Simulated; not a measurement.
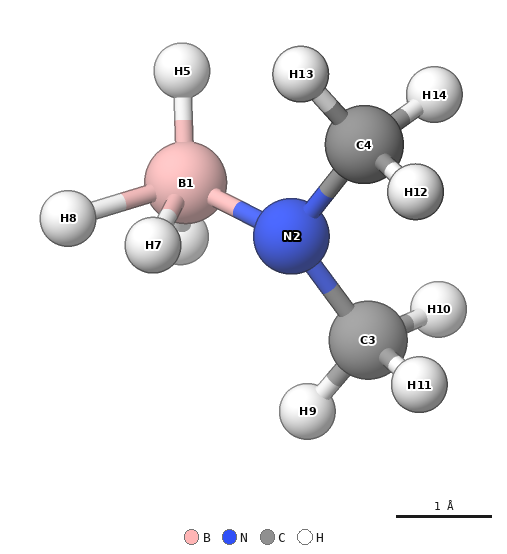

Starting structure of C2H10BN. A ball-and-stick model, seen at a tilt.

The reaction that was planned forms B1–H8, N2–H7 and breaks B1–N2, H7–H8 (atoms numbered from 1 in input order).

Level of theory: RKS PBE0-D4/def2-SVP.

The input:
```yaml
crystal:
  periodic: [false, false, false]
  atoms:
    - {symbol: B, position_ang: [0.132000, -0.236000, 1.416200]}
    - {symbol: N, position_ang: [0.175000, -0.043000, -0.154100]}
    - {symbol: C, position_ang: [-0.618500, -0.945900, -0.953300]}
    - {symbol: C, position_ang: [0.138800, 1.312200, -0.649900]}
    - {symbol: H, position_ang: [0.022400, 0.774500, 2.011500]}
    - {symbol: H, position_ang: [-0.546100, -1.135400, 1.756900]}
    - {symbol: H, position_ang: [1.270400, -0.494800, 0.715500]}
    - {symbol: H, position_ang: [1.492300, -0.682500, 1.718400]}
    - {symbol: H, position_ang: [-0.470800, -1.966300, -0.604600]}
    - {symbol: H, position_ang: [-1.693800, -0.717700, -0.900300]}
    - {symbol: H, position_ang: [-0.310900, -0.889700, -2.003100]}
    - {symbol: H, position_ang: [0.436300, 1.335600, -1.704200]}
    - {symbol: H, position_ang: [0.834700, 1.926400, -0.081400]}
    - {symbol: H, position_ang: [-0.861900, 1.762600, -0.567600]}
basis:
  gaussian: {orbitals: def2-SVP}
hamiltonian: {xc: pbe0, dispersion: d4}
relax: {f_tol: 0.04, max_steps: 150, escape_saddle: false, constraints: [{distance: [0, 7]}, {distance: [1, 6]}, {distance: [0, 1]}, {distance: [6, 7]}]}
```

Launched with:
```bash
dft run in.yaml --threads 4 --pin off --events-out ev --progress --plain --max-ram 9574MiB
```

Predict the outcome.

Over 3 geometry steps the energy falls by 0.091 eV. Largest force component left free by the constraints: 0.78 eV/Å at the start, 0.02 eV/Å at the end. H5 moves most after the best rigid fit: 0.071 Å. By element the largest moves are H 0.071 Å, N 0.049 Å, B 0.046 Å, C 0.019 Å. Some distances before and after: B1–H7 1.362 → 1.423 Å, B1–H5 1.178 → 1.212 Å, C3–H9 1.088 → 1.099 Å, C3–H10 1.101 → 1.109 Å. Bond angles that change, for instance: H5–B1–H8 104.1° → 101.0°, C3–N2–C4 112.5° → 115.3°, H6–B1–H7 119.0° → 116.4°.

Final geometry:

```xyz
14

B     0.0882   -0.2209    1.4191
N     0.1287   -0.0265   -0.1511
C    -0.6160   -0.9649   -0.9535
C     0.1484    1.3276   -0.6460
H     0.0594    0.8036    2.0652
H    -0.5443   -1.1824    1.7968
H     1.2614   -0.4924    0.6615
H     1.4576   -0.6704    1.6714
H    -0.4505   -1.9906   -0.5943
H    -1.7078   -0.7716   -0.9173
H    -0.2993   -0.9187   -2.0101
H     0.4570    1.3561   -1.7055
H     0.8612    1.9346   -0.0692
H    -0.8442    1.8166   -0.5671
```

After the run, drawn alike:

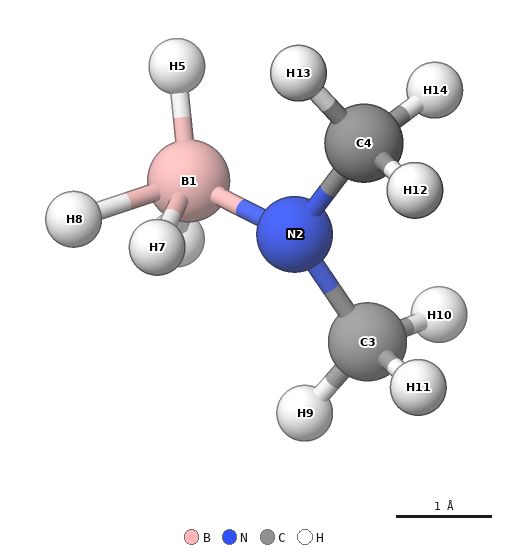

Timing: a run of the PBE0-D4/def2-SVP calculation behind this (14 atoms in its input) took 7.5 s on 4 threads of Arm Neoverse V1. The host was shared with other jobs. The program was a development build.
